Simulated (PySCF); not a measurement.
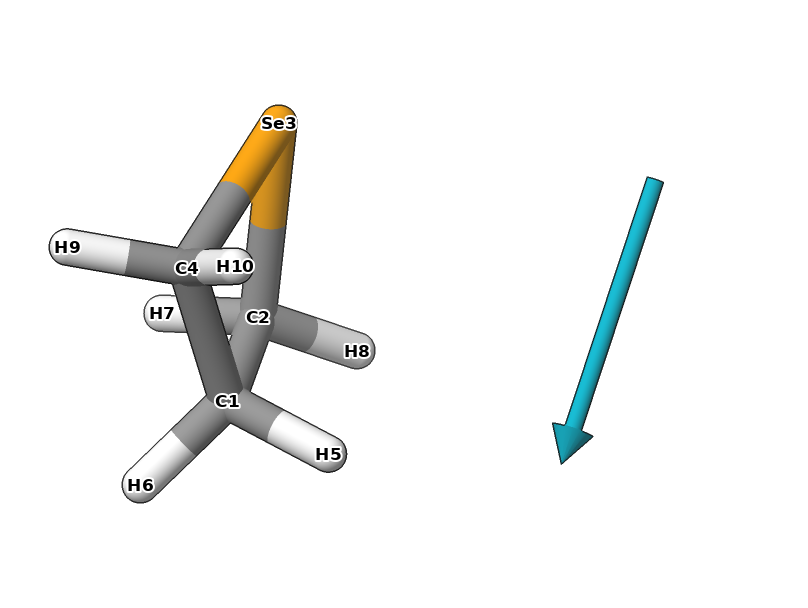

The arrow beside the molecule shows the direction of the dipole moment, from the negative to the positive end (its length means nothing). The computed structure is the end point of a GFN2-xTB optimisation. No frequency run is at hand to confirm it as a minimum. Properties computed with B3LYP/def2-SVPD, gas phase (PySCF 2.14.0).

### Estimate the dipole moment.

1.87 D; it points from the side of Se3 to the side of H6 (the outermost atoms at the two ends).

The geometry is semi-empirical. Around Se such bond lengths and angles can be off by a tenth of an ångström or more and by several degrees, and values that hang on the shape move with them.

The TDDFT B3LYP/def2-SVPD run behind this (10 atoms in its input) took 14 s of wall time on one thread (processor not recorded).
